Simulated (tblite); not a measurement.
# C6H2F2O: geometry relaxation

C6H2F2O, SMILES O=CC(F)=C=C=C=CF, computed with GFN2-xTB geometry optimisation, gas phase (tblite 0.8.0).

It belongs to a series of runs on one base structure; here: H replaced by CHO.

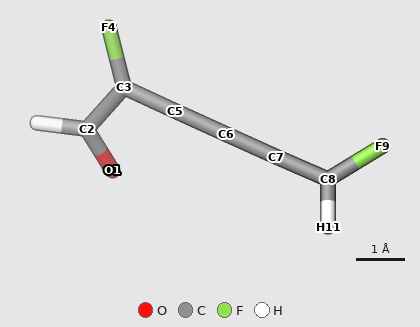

Fig. 1: The input geometry (stick view, seen at a tilt; atoms are numbered from 1 in the order of the input).

Input file:
```
{"job": {"kind": "relax", "xc": "GFN2-xTB", "basis": "xTB"}, "charge": 0, "multiplicity": 1}
O      2.270800    -1.324700    -1.327600
C      2.706400    -0.455100    -0.521400
C      1.892400     0.021300     0.590400
F      2.382300     0.387500     1.787700
C      0.598400     0.114100     0.388700
C     -0.671700     0.197400     0.196800
C     -1.939200     0.266300     0.006400
C     -3.220300     0.312200    -0.174500
F     -4.100800    -0.127200     0.763300
H      3.691500    -0.086800    -0.622000
H     -3.604300     0.697600    -1.113800
```

The first line tells a small driver script what to run in tblite; the rest is the geometry in Å.

Command:
```bash
OMP_NUM_THREADS=1 python <driver script> task.json out
```

What the program printed:
```
step      E/eV     max force
  0    -740.02221    4.425
  1    -740.08741    4.476
  2    -740.28227    0.897
  3    -740.32127    0.990
  4    -740.42462    0.777
  5    -740.47794    0.627
  6    -740.55866    0.737
  7    -740.59815    0.576
  8    -740.62877    0.740
  9    -740.65176    0.736
 10    -740.67423    0.514
 11    -740.70220    0.384
 12    -740.72067    0.449
 13    -740.74307    0.387
 14    -740.75657    0.343
 15    -740.76689    0.375
 16    -740.77960    0.421
 17    -740.79185    0.308
 18    -740.80110    0.257
 19    -740.80644    0.229
 20    -740.81133    0.218
 21    -740.81605    0.206
 22    -740.81942    0.138
 23    -740.82099    0.090
 24    -740.82208    0.088
 25    -740.82331    0.095
 26    -740.82463    0.100
 27    -740.82578    0.099
 28    -740.82681    0.103
 29    -740.82789    0.087
 30    -740.82900    0.077
 31    -740.82989    0.068
 32    -740.83049    0.062
 33    -740.83095    0.072
 34    -740.83139    0.066
 35    -740.83175    0.051
 36    -740.83202    0.057
 37    -740.83225    0.055
 38    -740.83254    0.051
 39    -740.83298    0.064
 40    -740.83359    0.071
 41    -740.83429    0.072
 42    -740.83496    0.074
 43    -740.83562    0.082
 44    -740.83637    0.075
 45    -740.83705    0.067
 46    -740.83742    0.038
 47    -740.83755    0.029
 48    -740.83761    0.021
 49    -740.83765    0.017
 50    -740.83772    0.015
 51    -740.83778    0.021
 52    -740.83784    0.021
 53    -740.83789    0.020
 54    -740.83794    0.020
 55    -740.83802    0.028
 56    -740.83814    0.038
 57    -740.83829    0.044
 58    -740.83845    0.037
 59    -740.83856    0.019
 60    -740.83860    0.013
 61    -740.83862    0.010
```

Trajectory as extended XYZ (Å, eV, eV/Å), 10 of the 62 frames kept, from step=0 to step=61:
```
11
Properties=species:S:1:pos:R:3:forces:R:3 step=0 energy=-740.02221
O     2.2708   -1.3247   -1.3276    1.2220   2.5940   1.9290
C     2.7064   -0.4551   -0.5214   -2.1150  -3.5820  -1.5090
C     1.8924    0.0213    0.5904    0.0780  -0.3390  -0.0380
F     2.3823    0.3875    1.7877    0.6860   0.5730  -0.3480
C     0.5984    0.1141    0.3887   -2.6110   0.2900  -0.2580
C    -0.6717    0.1974    0.1968    0.7950  -0.0530   0.1370
C    -1.9392    0.2663    0.0064    1.8130  -0.3230   0.3460
C    -3.2203    0.3122   -0.1745   -0.8180   0.0360   0.2220
F    -4.1008   -0.1272    0.7633    0.3290  -0.0770  -0.9710
H     3.6915   -0.0868   -0.6220    1.1650   0.6020   0.0280
H    -3.6043    0.6976   -1.1138   -0.5450   0.2790   0.4620
11
Properties=species:S:1:pos:R:3:forces:R:3 step=7 energy=-740.59815
O     2.3154   -1.2923   -1.3704    0.0570  -0.3320  -0.0150
C     2.6946   -0.6007   -0.4670   -0.0900   0.4110  -0.3930
C     1.8666   -0.0720    0.6159   -0.2730   0.4830   0.0660
F     2.5474    0.5568    1.5998    0.0660   0.0440  -0.0650
C     0.5684    0.1472    0.4590    0.1890  -0.2710   0.0790
C    -0.6679    0.1969    0.1937   -0.1990  -0.1360   0.0390
C    -1.9289    0.2164    0.0135   -0.2710   0.3040  -0.1700
C    -3.2215    0.3449   -0.1823    0.2750  -0.2350   0.1380
F    -4.1177   -0.2457    0.6150   -0.0610  -0.2820   0.0700
H     3.6771   -0.0826   -0.5014    0.0700  -0.3100   0.2750
H    -3.7281    0.8338   -1.0018    0.2380   0.3240  -0.0260
11
Properties=species:S:1:pos:R:3:forces:R:3 step=14 energy=-740.75657
O     2.3443   -1.3379   -1.3608   -0.0740  -0.1050  -0.0690
C     2.6820   -0.5919   -0.4870    0.0440   0.1500  -0.0230
C     1.8388    0.0437    0.5317    0.1580  -0.0650   0.0590
F     2.6029    0.6657    1.4570   -0.2470   0.1850   0.1500
C     0.5234    0.1178    0.5252    0.1470   0.0900  -0.1520
C    -0.7119    0.1267    0.2473    0.0840  -0.0140   0.0700
C    -1.9489    0.2596   -0.0031    0.0340  -0.1220   0.1300
C    -3.2386    0.3304   -0.1869    0.0750   0.0830   0.0730
F    -4.1024   -0.4171    0.5059   -0.1030  -0.0850  -0.1210
H     3.7140   -0.2062   -0.3722    0.0920  -0.2080  -0.0800
H    -3.6981    1.0117   -0.8831   -0.2110   0.0900  -0.0370
11
Properties=species:S:1:pos:R:3:forces:R:3 step=20 energy=-740.81133
O     2.3267   -1.3468   -1.3477   -0.0450   0.1180   0.0310
C     2.7040   -0.5887   -0.4957    0.0130  -0.0320   0.2150
C     1.8557    0.0877    0.5043    0.0950   0.0090  -0.0470
F     2.5467    0.7616    1.4551   -0.0320  -0.0710  -0.1460
C     0.5370    0.1222    0.4811    0.0600  -0.0570  -0.0620
C    -0.7130    0.1082    0.2844    0.0430   0.1220  -0.0750
C    -1.9525    0.2454    0.0380    0.0440   0.0260   0.0290
C    -3.2368    0.3470   -0.1690   -0.1140  -0.0870   0.0090
F    -4.1133   -0.4879    0.4021   -0.0930  -0.0360  -0.0060
H     3.7708   -0.3191   -0.3675   -0.0540  -0.0120   0.0090
H    -3.7199    1.0731   -0.8111    0.0820   0.0200   0.0420
11
Properties=species:S:1:pos:R:3:forces:R:3 step=27 energy=-740.82578
O     2.3094   -1.3307   -1.3446    0.0890   0.0100  -0.0420
C     2.7131   -0.5978   -0.4815   -0.0150  -0.0310   0.0110
C     1.8638    0.0993    0.4880   -0.0140   0.0530   0.0140
F     2.5333    0.7850    1.4384    0.0640  -0.0040   0.0320
C     0.5458    0.1252    0.4429   -0.0180   0.0660  -0.0270
C    -0.7053    0.1501    0.2641   -0.0510  -0.0100  -0.0060
C    -1.9590    0.2323    0.0683   -0.0240  -0.0240  -0.0010
C    -3.2419    0.3264   -0.1570   -0.0500   0.0160   0.0100
F    -4.1394   -0.5171    0.3669    0.0270   0.0280  -0.0150
H     3.7850   -0.3632   -0.3386   -0.0300  -0.0530  -0.0010
H    -3.6994    1.0931   -0.7730    0.0230  -0.0500   0.0260
11
Properties=species:S:1:pos:R:3:forces:R:3 step=34 energy=-740.83139
O     2.3284   -1.3202   -1.3627   -0.0410   0.0120  -0.0190
C     2.7135   -0.6038   -0.4781    0.0300  -0.0150  -0.0380
C     1.8623    0.1203    0.4710   -0.0100   0.0040  -0.0040
F     2.5437    0.7825    1.4304    0.0290   0.0150   0.0240
C     0.5452    0.1727    0.4196    0.0060  -0.0200   0.0000
C    -0.7073    0.1746    0.2483   -0.0300   0.0020  -0.0070
C    -1.9676    0.2106    0.0843   -0.0210   0.0230  -0.0150
C    -3.2496    0.3143   -0.1420   -0.0060   0.0030  -0.0190
F    -4.1591   -0.5302    0.3533    0.0160   0.0100   0.0210
H     3.7857   -0.4120   -0.2968    0.0430  -0.0060   0.0500
H    -3.6897    1.0940   -0.7532   -0.0160  -0.0280   0.0080
11
Properties=species:S:1:pos:R:3:forces:R:3 step=41 energy=-740.83429
O     2.3312   -1.2880   -1.3865    0.0250   0.0170   0.0050
C     2.7199   -0.6060   -0.4765   -0.0110   0.0130  -0.0110
C     1.8653    0.1302    0.4636   -0.0440  -0.0490   0.0060
F     2.5539    0.7782    1.4298   -0.0670   0.0170  -0.0140
C     0.5462    0.1807    0.4085   -0.0050   0.0220   0.0080
C    -0.7089    0.1835    0.2387    0.0180   0.0100  -0.0060
C    -1.9709    0.2201    0.0757    0.0440   0.0410  -0.0390
C    -3.2560    0.3123   -0.1452    0.0510  -0.0060   0.0410
F    -4.1514   -0.5298    0.3793   -0.0030  -0.0250   0.0120
H     3.7940   -0.4556   -0.2548   -0.0390  -0.0300  -0.0040
H    -3.7179    1.0771   -0.7585    0.0300  -0.0090   0.0020
11
Properties=species:S:1:pos:R:3:forces:R:3 step=47 energy=-740.83755
O     2.3446   -1.2354   -1.4273    0.0010   0.0000   0.0150
C     2.7231   -0.6125   -0.4715   -0.0080  -0.0130   0.0030
C     1.8630    0.1336    0.4553    0.0160   0.0090  -0.0040
F     2.5378    0.7853    1.4284    0.0010  -0.0110   0.0040
C     0.5470    0.2035    0.3838    0.0010   0.0040  -0.0220
C    -0.7069    0.2088    0.2168    0.0070  -0.0080   0.0000
C    -1.9685    0.2397    0.0592    0.0050   0.0020   0.0010
C    -3.2581    0.3076   -0.1353   -0.0010   0.0010  -0.0060
F    -4.1301   -0.5431    0.4157    0.0180  -0.0010  -0.0040
H     3.7911   -0.5377   -0.1933   -0.0250   0.0140   0.0030
H    -3.7376    1.0529   -0.7579   -0.0160   0.0030   0.0110
11
Properties=species:S:1:pos:R:3:forces:R:3 step=54 energy=-740.83794
O     2.3446   -1.2358   -1.4270    0.0050  -0.0070   0.0010
C     2.7219   -0.6140   -0.4703    0.0020  -0.0030   0.0090
C     1.8633    0.1374    0.4517    0.0070   0.0010   0.0010
F     2.5362    0.7838    1.4294   -0.0020  -0.0060   0.0010
C     0.5483    0.2093    0.3736   -0.0040   0.0020   0.0150
C    -0.7058    0.2106    0.2120    0.0030   0.0150  -0.0120
C    -1.9670    0.2449    0.0550   -0.0050  -0.0010  -0.0090
C    -3.2573    0.3074   -0.1348   -0.0130   0.0020   0.0010
F    -4.1214   -0.5516    0.4158    0.0040  -0.0030  -0.0010
H     3.7868   -0.5445   -0.1830    0.0160  -0.0010  -0.0120
H    -3.7442    1.0551   -0.7486   -0.0140   0.0000   0.0060
11
Properties=species:S:1:pos:R:3:forces:R:3 step=61 energy=-740.83862
O     2.3468   -1.2456   -1.4194    0.0030   0.0030   0.0050
C     2.7230   -0.6177   -0.4662    0.0070  -0.0020  -0.0010
C     1.8632    0.1374    0.4521    0.0000  -0.0060   0.0030
F     2.5331    0.7718    1.4394    0.0040  -0.0010   0.0010
C     0.5491    0.2199    0.3656    0.0000   0.0060  -0.0080
C    -0.7034    0.2260    0.1907   -0.0050  -0.0030   0.0040
C    -1.9651    0.2586    0.0354   -0.0070   0.0070   0.0020
C    -3.2589    0.3097   -0.1342   -0.0060  -0.0020   0.0000
F    -4.1017   -0.5674    0.4216    0.0000  -0.0070   0.0050
H     3.7886   -0.5455   -0.1805    0.0000  -0.0010  -0.0040
H    -3.7692    1.0555   -0.7306    0.0040   0.0050  -0.0060
```

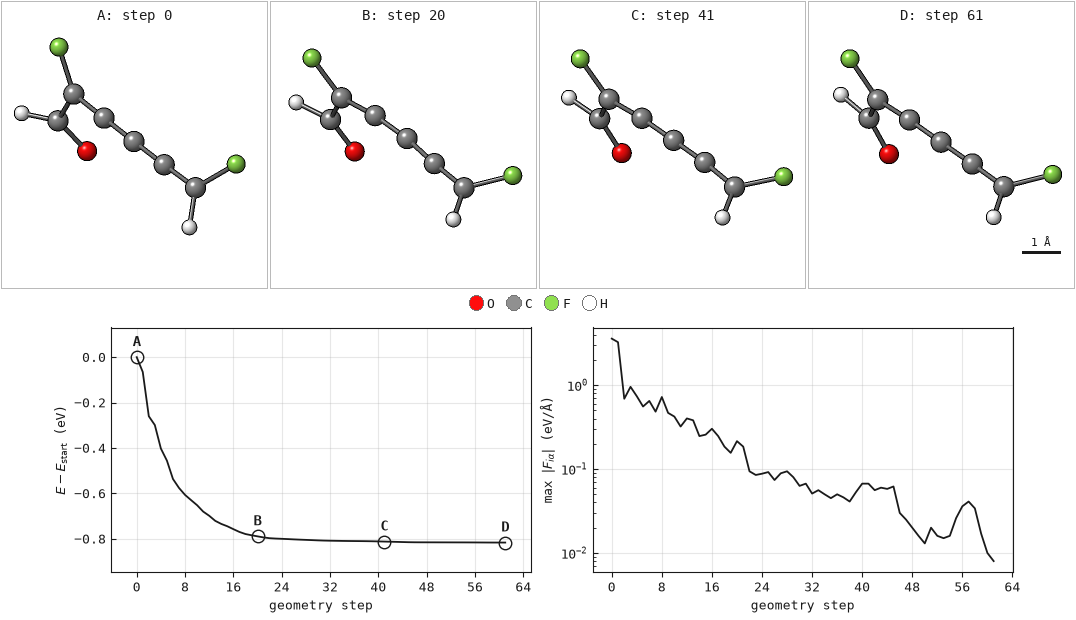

Fig. 2: Frames of the relaxation (ball-and-stick view, seen at a tilt) above the curves, on which the letters mark them (steps are counted from 0).

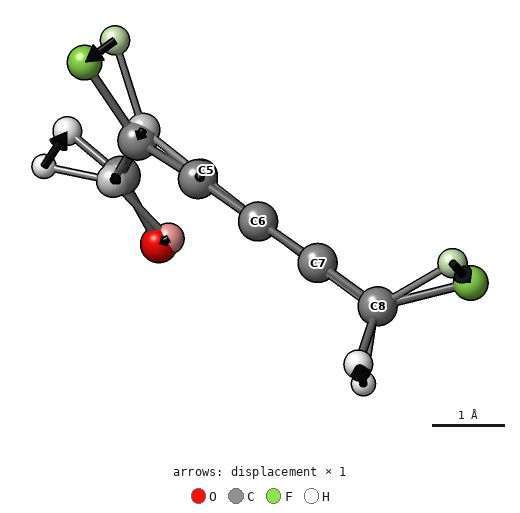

Fig. 3: Start (faint) and end (solid) with the displacements as black arrows, at true length (ball-and-stick view, seen at a tilt). The two geometries are laid on each other by the best rigid fit. H10 moves most after the best rigid fit: 0.64 Å. By element the largest moves are H 0.64 Å, F 0.56 Å, C 0.18 Å, O 0.16 Å. Among the contacts that change: O1–C2 1.263 → 1.202 Å, C2–H10 1.056 → 1.106 Å, C5–C6 1.287 → 1.265 Å, C8–F9 1.359 → 1.337 Å. Among the angles that change: C2–C3–F4 124.4° → 114.1°, C2–C3–C5 117.1° → 125.1°, C3–C2–H10 118.6° → 111.7°. After 61 geometry steps the energy has fallen by 0.816 eV. The largest force component goes from 3.6 to 0.008 eV/Å. (Atoms are counted from 1 in the order of the input.)

Results in brief:

| quantity | value |
| --- | --- |
| outcome | converged |
| total energy | −740.8386 eV |
| hardware | 1 CPU thread, shared host |
| peak memory | 0.17 GiB |

The GFN2-xTB geometry optimisation behind this (11 atoms in its input) took 0.32 s of wall time on one thread of Arm Neoverse V1. The machine was shared with other jobs, which can slow a run.
